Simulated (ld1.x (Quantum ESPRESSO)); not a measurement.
**Pseudopotential generation for vanadium: TM, PBEsol**

Task: generate the file, and judge it by its errors in other configurations, its logarithmic derivatives, its ghosts and its cutoff.

The numbers are computed with ld1.x (Quantum ESPRESSO) 7.5 (PBEsol, scalar-relativistic, spin-unpolarised reference atom).

## Step 1: The atom and the settings

The settings as typed:

```
element                 : vanadium (V, Z = 23)
type                    : norm-conserving Troullier–Martins (Kleinman–Bylander form)
frozen core             : [Ar]
valence charge          : 5
reference configuration : 3d3 4s2 4p0
partial waves           : 4s (bound): rc 2.70 bohr; 4p (bound, empty): rc 2.95 bohr; 3d (bound): rc 2.10 bohr
local potential         : the d channel
core correction         : Bessel-smoothed model core, default radius (core density twice the valence density)
```

The nodes and maxima of the atom's own shells, from an earlier all-electron run, set the scale for the radii.

All-electron outer shells of the reference configuration (PBEsol, scalar-relativistic, ld1.x):

```csv
shell,level (eV),outermost node (bohr),outermost maximum (bohr)
3s,-70.03,0.38,0.82
3p,-43.95,0.35,0.84
3d,-5.18,–,0.90
4s,-4.72,1.17,2.76
4p,-1.43,1.30,3.63
```

## Step 2: Generation

Input file V.in:

```
 &input
   title='V', zed=23., rel=1, dft='PBESOL', iswitch=3,
   config='[Ar] 3d3 4s2 4p0',
   nld=3, rlderiv=3.20, eminld=-2.0, emaxld=5.0, deld=0.02
 /
 &inputp
   pseudotype=2, tm=.true., lloc=2,
   nlcc=.true., new_core_ps=.true.,
   file_pseudopw='V.UPF', file_wfcaegen='ae.wfc', file_wfcncgen='nc.wfc', file_beta='beta', file_chi='chi'
 /
3
4S  1  0   2.00   0.00  2.70  2.70  0.0
4P  2  1   0.00   0.00  2.95  2.95  0.0
3D  3  2   3.00   0.00  2.10  2.10  0.0
 &test
   configts(1)='3d3 4s2 4p0'
 /
```

Launch:

```bash
$ ld1.x < V.in > V.out
```

The output, V.out (without the banner and most projector matrices):

```text
     Program LD1 v.7.5
     --------------------------- All-electron run ----------------------------

     V
     scalar relativistic calculation

     atomic number is 23.00
     dft =PBESOL   lsd =0 sic =0 latt =0  beta=0.20 tr2=1.0E-14
     Exchange-correlation= PBESOL
                           (   1   4  10   8   0   0   0)
     mesh =1181 r(mesh) = 100.93793 a.u. xmin = -7.00 dx = 0.01250
     1 Ry =  13.60569312 eV, c = 137.03599908

     n l     nl                  e(Ry)          e(Ha)          e(eV)
     1 0     1S 1( 2.00)      -393.8337      -196.9169     -5358.3810
     2 0     2S 1( 2.00)       -44.2380       -22.1190      -601.8891
     2 1     2P 1( 6.00)       -36.9544       -18.4772      -502.7899
     3 0     3S 1( 2.00)        -5.1474        -2.5737       -70.0346
     3 1     3P 1( 6.00)        -3.2300        -1.6150       -43.9468
     3 2     3D 1( 3.00)        -0.3810        -0.1905        -5.1837
     4 0     4S 1( 2.00)        -0.3466        -0.1733        -4.7157
     4 1     4P 1( 0.00)        -0.1048        -0.0524        -1.4254

     final scf error:  4.9E-15 reached in  28 iterations

     Etot =   -1895.971570 Ry,    -947.985785 Ha,  -25796.007356 eV

     Ekin =    1913.287696 Ry,     956.643848 Ha,   26031.605244 eV
     Encl =   -4514.877961 Ry,   -2257.438980 Ha,  -61428.044020 eV
     Eh   =     793.754128 Ry,     396.877064 Ha,   10799.575083 eV
     Exc  =     -88.135434 Ry,     -44.067717 Ha,   -1199.143662 eV

     normalization and overlap integrals

     s(1S/1S) =  1.000000  <r> =   0.0665  <r2> =    0.0059  r(max) =   0.0435
     s(2S/2S) =  1.000000  <r> =   0.3085  <r2> =    0.1125  r(max) =   0.2565
     s(2P/2P) =  1.000000  <r> =   0.2743  <r2> =    0.0927  r(max) =   0.2074
     s(3S/3S) =  1.000000  <r> =   0.9493  <r2> =    1.0402  r(max) =   0.8204
     s(3P/3P) =  1.000000  <r> =   1.0173  <r2> =    1.2210  r(max) =   0.8411
     s(3D/3D) =  1.000000  <r> =   1.4493  <r2> =    2.8542  r(max) =   0.8954
     s(4S/4S) =  1.000000  <r> =   3.3373  <r2> =   12.8724  r(max) =   2.7580
     s(4P/4P) =  1.000000  <r> =   4.6680  <r2> =   25.8837  r(max) =   3.6310

     ------------------------ End of All-electron run ------------------------

     --------------------- Generating NC pseudopotential ---------------------

      Generating local pot.: lloc=2, matching radius rcloc =   2.1000

      Computing core charge for nlcc:

       r > 1.49 : true rho core
      Core charge pseudized with two Bessel functions
      Integrated core pseudo-charge :   8.84

      Wfc   4S  rcut= 2.690  Using Troullier-Martins method

      Wfc   4P  rcut= 2.973  Using Troullier-Martins method

     ------------------- End of pseudopotential generation -------------------

     [... the all-electron block is printed once more ...]


     Computing logarithmic derivative in   3.18444
     Computing logarithmic derivative in   3.18444
     Computing the partial wave expansion
     R is outside the sphere for l=    0 j= 0.00
     R is outside the sphere for l=    1 j= 0.00
       no projector for channel:   2

     ---------------------- Testing the pseudopotential ----------------------

     V
     scalar relativistic calculation

     atomic number is 23.00   valence charge is  5.00
     dft =PBESOL   lsd =0 sic =0 latt =0  beta=0.20 tr2=1.0E-14
     mesh =1181 r(mesh) = 100.93793 xmin = -7.00 dx = 0.01250

     n l     nl             e AE (Ry)        e PS (Ry)    De AE-PS (Ry)
     3 2     3D   1( 3.00)       -0.38100       -0.38100        0.00000
     1 0     4S   1( 2.00)       -0.34660       -0.34660        0.00000
     2 1     4P   1( 0.00)       -0.10476       -0.10476       -0.00000

     eps = 9.1E-16  iter = 14

     Etot =   -1895.971570 Ry,    -947.985785 Ha,  -25796.007356 eV
     Etotps =   -25.265763 Ry,     -12.632881 Ha,    -343.758216 eV

     Ekin =      20.024338 Ry,      10.012169 Ha,     272.445001 eV
     Encl =     -38.360460 Ry,     -19.180230 Ha,    -521.920646 eV
     Ehrt =      10.660246 Ry,       5.330123 Ha,     145.040035 eV
     Ecxc =     -18.226870 Ry,      -9.113435 Ha,    -247.989201 eV
     (Ecc =     -13.196287 Ry,      -6.598143 Ha,    -179.544629 eV)
     Epseu=       0.636983 Ry,       0.318492 Ha,       8.666595 eV

     ---------------------- End of pseudopotential test ----------------------
```

Run time: 2.6 s. Hardware: 1 thread of Neoverse-V1, shared host. This counts the later configuration tests of the new file too.

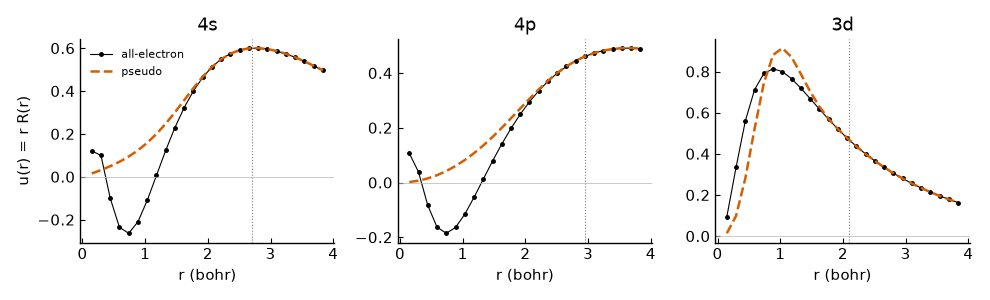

All-electron and pseudo partial waves (4s, 4p, 3d), with the matching radii dotted. The curves join 26 sampled radii, too few to resolve the innermost nodes.

## Step 3: Configuration tests

Input file V.test.in:

```
 &input
   title='V', zed=23., rel=1, dft='PBESOL', iswitch=2,
   config='[Ar] 3d3 4s2 4p0'
 /
 &test
   file_pseudo='V.UPF', nconf=8,
   configts(1)='3d3 4s2 4p0',
   configts(2)='3d3 4s1 4p0',
   configts(3)='3d3 4s0 4p0',
   configts(4)='3d2 4s0 4p0',
   configts(5)='3d3 4s1.5 4p0',
   configts(6)='3d2 4s2 4p1',
   configts(7)='3d3.5 4s1.5 4p0',
   configts(8)='3d3 4s0 4p1'
 /
```

Launch:

```bash
$ ld1.x < V.test.in > V.test.out
```

V.test.out, the pseudopotential blocks, each with the warnings that came before it:

```text
     ---------------------- Testing the pseudopotential ----------------------

     V
     scalar relativistic calculation

     atomic number is 23.00   valence charge is  5.00
     dft =PBESOL   lsd =0 sic =0 latt =0  beta=0.20 tr2=1.0E-14
     mesh =1181 r(mesh) = 100.93793 xmin = -7.00 dx = 0.01250

     n l     nl             e AE (Ry)        e PS (Ry)    De AE-PS (Ry)
     3 2     3D   1( 3.00)       -0.38100       -0.38100        0.00000
     1 0     4S   1( 2.00)       -0.34660       -0.34660        0.00000
     2 1     4P   1( 0.00)       -0.10476       -0.10476       -0.00000

     eps = 8.7E-16  iter = 14

     Etot =   -1895.971570 Ry,    -947.985785 Ha,  -25796.007356 eV
     Etotps =   -25.265763 Ry,     -12.632881 Ha,    -343.758216 eV

     Ekin =      20.024338 Ry,      10.012169 Ha,     272.445001 eV
     Encl =     -38.360460 Ry,     -19.180230 Ha,    -521.920646 eV
     Ehrt =      10.660246 Ry,       5.330123 Ha,     145.040035 eV
     Ecxc =     -18.226870 Ry,      -9.113435 Ha,    -247.989201 eV
     (Ecc =     -13.196287 Ry,      -6.598143 Ha,    -179.544629 eV)
     Epseu=       0.636983 Ry,       0.318492 Ha,       8.666595 eV

     ---------------------- End of pseudopotential test ----------------------

     ---------------------- Testing the pseudopotential ----------------------

     V
     [...]
     n l     nl             e AE (Ry)        e PS (Ry)    De AE-PS (Ry)
     3 2     3D   1( 3.00)       -0.93007       -0.92761       -0.00246
     1 0     4S   1( 1.00)       -0.80127       -0.80207        0.00080
     2 1     4P   1( 0.00)       -0.50029       -0.50080        0.00050

     eps = 4.6E-15  iter = 12

     Etot =   -1895.401986 Ry,    -947.700993 Ha,  -25788.257764 eV
     Etotps =   -24.695850 Ry,     -12.347925 Ha,    -336.004153 eV
     dEtot_ae =       0.569584 Ry
     dEtot_ps =       0.569913 Ry,   Delta E=      -0.000329 Ry

     [...]
     ---------------------- End of pseudopotential test ----------------------

     Warning: n=2, l=1 expected 0 nodes, found 1
     ---------------------- Testing the pseudopotential ----------------------

     V
     [...]
     n l     nl             e AE (Ry)        e PS (Ry)    De AE-PS (Ry)
     3 2     3D   1( 3.00)       -1.56314       -1.56202       -0.00111
     1 0     4S   1( 0.00)       -1.29150       -1.29654        0.00504  !
     2 1     4P   1( 0.00)       -0.93631       -1.12220        0.18589  !

     eps = 1.2E-16  iter = 12

     Etot =   -1894.358087 Ry,    -947.179044 Ha,  -25774.054802 eV
     Etotps =   -23.649454 Ry,     -11.824727 Ha,    -321.767209 eV
     dEtot_ae =       1.613483 Ry
     dEtot_ps =       1.616309 Ry,   Delta E=      -0.002826 Ry

     [...]
     ---------------------- End of pseudopotential test ----------------------

     Warning: n=1, l=0 expected 0 nodes, found 1
     ---------------------- Testing the pseudopotential ----------------------

     V
     [...]
     n l     nl             e AE (Ry)        e PS (Ry)    De AE-PS (Ry)
     3 2     3D   1( 2.00)       -2.71285       -2.75843        0.04559  !
     1 0     4S   1( 0.00)       -2.01921       -2.01921        0.00000
     2 1     4P   1( 0.00)       -1.58483       -1.58483        0.00000

     eps = 2.4E-17  iter =  9

     Etot =   -1892.237664 Ry,    -946.118832 Ha,  -25745.204971 eV
     Etotps =   -21.507649 Ry,     -10.753825 Ha,    -292.626475 eV
     dEtot_ae =       3.733906 Ry
     dEtot_ps =       3.758114 Ry,   Delta E=      -0.024207 Ry

     [...]
     ---------------------- End of pseudopotential test ----------------------

     ---------------------- Testing the pseudopotential ----------------------

     V
     [...]
     n l     nl             e AE (Ry)        e PS (Ry)    De AE-PS (Ry)
     3 2     3D   1( 3.00)       -0.64351       -0.64218       -0.00132
     1 0     4S   1( 1.50)       -0.56748       -0.56770        0.00023
     2 1     4P   1( 0.00)       -0.29455       -0.29469        0.00014

     eps = 4.5E-15  iter = 14

     Etot =   -1895.743726 Ry,    -947.871863 Ha,  -25792.907379 eV
     Etotps =   -25.037851 Ry,     -12.518926 Ha,    -340.657320 eV
     dEtot_ae =       0.227844 Ry
     dEtot_ps =       0.227912 Ry,   Delta E=      -0.000068 Ry

     [...]
     ---------------------- End of pseudopotential test ----------------------

     BEWARE! Errors in PS-KS equations
     ---------------------- Testing the pseudopotential ----------------------

     V
     [...]
     n l     nl             e AE (Ry)        e PS (Ry)    De AE-PS (Ry)
     3 2     3D   1( 2.00)       -0.78132       -1.31006        0.52874  !
     1 0     4S   1( 2.00)       -0.48245       -0.91942        0.43697  !
     2 1     4P   1( 1.00)       -0.19014       -0.19014        0.00000

     eps = 3.1E-15  iter = 17

     Etot =   -1895.545078 Ry,    -947.772539 Ha,  -25790.204636 eV
     Etotps =   -24.634094 Ry,     -12.317047 Ha,    -335.163924 eV
     dEtot_ae =       0.426492 Ry
     dEtot_ps =       0.631669 Ry,   Delta E=      -0.205177 Ry

     [...]
     ---------------------- End of pseudopotential test ----------------------

     ---------------------- Testing the pseudopotential ----------------------

     V
     [...]
     n l     nl             e AE (Ry)        e PS (Ry)    De AE-PS (Ry)
     3 2     3D   1( 3.50)       -0.26637       -0.25829       -0.00808  !
     1 0     4S   1( 1.50)       -0.31267       -0.31472        0.00204
     2 1     4P   1( 0.00)       -0.08798       -0.08968        0.00169

     eps = 2.2E-16  iter = 18

     Etot =   -1895.967749 Ry,    -947.983874 Ha,  -25795.955359 eV
     Etotps =   -25.259126 Ry,     -12.629563 Ha,    -343.667922 eV
     dEtot_ae =       0.003822 Ry
     dEtot_ps =       0.006636 Ry,   Delta E=      -0.002815 Ry

     [...]
     ---------------------- End of pseudopotential test ----------------------

     BEWARE! Errors in PS-KS equations
     Warning: n=3, l=2 expected 0 nodes, found 1
     ---------------------- Testing the pseudopotential ----------------------

     V
     [...]
     n l     nl             e AE (Ry)        e PS (Ry)    De AE-PS (Ry)
     3 2     3D   1( 3.00)       -1.01555       -1.56202        0.54647  !
     1 0     4S   1( 0.00)       -0.85253       -1.10829        0.25576  !
     2 1     4P   1( 1.00)       -0.54883       -0.55995        0.01112  !

     eps = 4.3E-15  iter = 46

     Etot =   -1895.099578 Ry,    -947.549789 Ha,  -25784.143292 eV
     Etotps =   -24.209400 Ry,     -12.104700 Ha,    -329.385668 eV
     dEtot_ae =       0.871993 Ry
     dEtot_ps =       1.056363 Ry,   Delta E=      -0.184370 Ry

     [...]
     ---------------------- End of pseudopotential test ----------------------
```

2 tests gave no usable energy difference (3d2 4s2 4p1; 3d3 4s0 4p1).

Energies count from the reference configuration 3d3 4s2 4p0; the error is all-electron less pseudo. A star marks tests that logged a warning. The frozen-core shift comes from a second all-electron run, not shown, with the core orbitals held at their reference shape; it is that run's ΔE less the relaxed one.

```tsv
valence configuration	charge	ΔE all-electron (eV)	error AE − PS (meV)	frozen-core shift (meV)
3d3 4s1 4p0	+1	7.750	-4.5	+2.2
3d3 4s0 4p0 *	+2	21.953	-38	+14
3d2 4s0 4p0 *	+3	50.802	-329	+532
3d3 4s1.5 4p0	+0.5	3.100	-0.9	+0.6
3d3.5 4s1.5 4p0	0	0.052	-38	+29
```

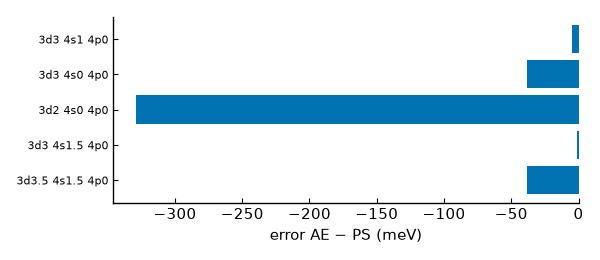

Error of the potential in each test configuration.

## Step 4: Logarithmic derivatives

Taken from the files of the generation run. The phase is arctan(r·u′/u) with u = r·R, unwrapped, with energies in Ry. A pole is an energy at which the radial function vanishes at the test radius. The pseudo phase is shifted by a multiple of π to meet the all-electron one at the reference energy. Levels narrower than the energy grid can be missing from the poles. The last column is the largest difference on the grid between −1 and +1 Ry.

| channel | radius (bohr) | reference (Ry) | poles AE | poles PS | window around the reference with phases within 0.05 rad (Ry) | largest difference near zero (rad) |
| --- | --- | --- | --- | --- | --- | --- |
| s | 3.18 | -0.35 | 0.78 | 0.73, 4.04 | below 1.6 | 0.013 |
| p | 3.18 | -0.10 | 1.50 | 1.47 | -2.0 to 2.8 | 0.003 |
| d | 3.18 | -0.38 | -0.28, 2.78 | -0.28, 3.24 | below 0.5 | 0.189 |

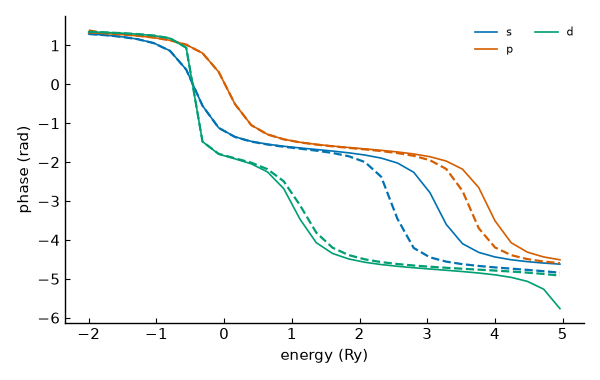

Phases by channel: all-electron solid, pseudo dashed.

## Step 5: Plane-wave convergence, by spherical Bessel functions

A separate test, outside the generator: the pseudo-atom's Hamiltonian at the reference potential is diagonalised in spherical Bessel functions j_l(qr) that vanish at 20 bohr, with q² up to the cutoff.

All-electron valence levels (Ry): 4s -0.3466, 4p -0.1048, 3d -0.3810. The lowest levels of each channel (Ry) by cutoff; the last column sums, over occupied levels, occupation times the distance from the level at 400 Ry. A positive value at high cutoff is not a bound level.

```csv
cutoff (Ry),s #1,s #2,p #1,p #2,d #1,f #1,Σ f·Δε (mRy)
8,-2.0391,-0.3431,-0.1047,0.0451,0.0470,0.1074,1291.0
12,-4.2871,-0.3456,-0.1048,0.0451,0.0451,0.1074,1280.2
21,-6.6181,-0.3466,-0.9616,-0.1047,-0.0050,0.1074,1128.0
30,-7.1788,-0.3466,-1.7168,-0.1047,-0.2083,0.1074,518.0
40,-7.3266,-0.3466,-1.9732,-0.1047,-0.3524,0.1074,85.7
50,-7.3340,-0.3466,-2.0311,-0.1047,-0.3780,0.1074,9.1
70,-7.3352,-0.3466,-2.0349,-0.1047,-0.3809,0.1074,0.4
90,-7.3358,-0.3466,-2.0354,-0.1047,-0.3809,0.1074,0.3
400,-7.3361,-0.3466,-2.0357,-0.1047,-0.3810,0.1074,0.0
```

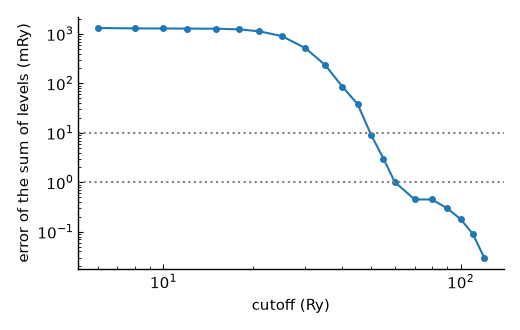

Occupation-weighted error of the valence levels against the cutoff; the dotted lines mark 10 and 1 mRy.

The sum stays within 10 mRy from 50 Ry and within 1 mRy from 70 Ry. The sum leaves out empty levels, which can need more. Ghost test: ghost states, bound below the all-electron valence or empty levels of the same l: s at -99.8 eV, p at -27.7 eV.

## Step 6: Summary of results

| quantity | value |
| --- | --- |
| cutoffs for 10 and 1 mRy, occupied levels | 50 Ry and 70 Ry |
| bound ghosts | s at -99.81 eV, p at -27.70 eV |
| largest test error (AE − PS) | -329 meV, for 3d2 4s0 4p0 (one of 4 tests with a warning) (2 tests unsolved) |
| largest phase difference near zero energy, channels read | 0.189 rad |

It has a bound ghost (s, p), a state that the atom doesn't have, and that rules the file out. By total energies transferability is poor: the largest error is 329 meV on 50.8 eV, for 3d2 4s0 4p0. That test lies far up in energy; among those under 40 eV, nearer to bonding, the largest error is 38 meV. Of the tests 2 gave no usable energy difference, which is a warning in itself. It counts as of middling hardness, with 50 Ry needed at the looser tolerance. The slowest occupied level is 3d: taken alone it needs 60 Ry to come within 1 mRy, against 15 Ry for 4s. Near zero energy the largest phase difference among the channels read is 0.19 rad, in the d channel. All of this concerns the isolated atom, not yet a solid.
